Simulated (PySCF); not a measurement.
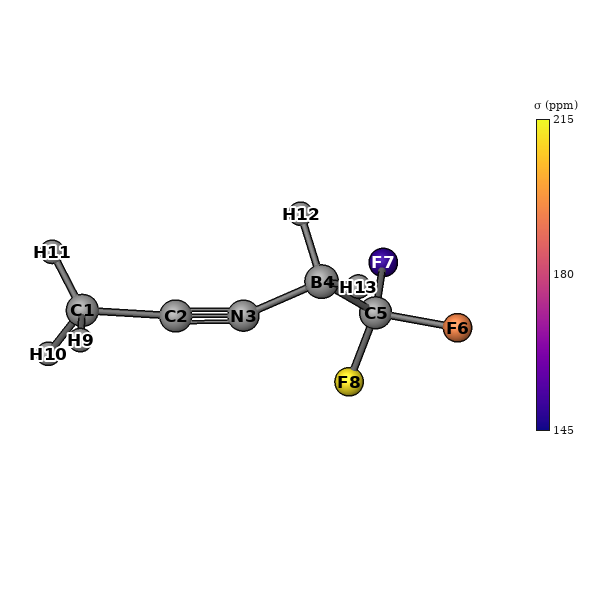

Atoms are coloured by their isotropic NMR shieldings (F only, the others grey). Geometry: a frame of a GFN2-xTB molecular-dynamics simulation, not a minimum. Properties computed with GIAO PBE0/pcSseg-1 NMR shielding, non-relativistic, gas phase (PySCF 2.14.0).

List the isotropic NMR shieldings of the F atoms.

```
atom  σ (ppm)
  F6    194.4
  F7    149.9
  F8    211.4
```

Run time: the PBE0/pcSseg-1 NMR shielding run behind this (13 atoms in its input) took 36 s (wall time) on one thread (processor not recorded).
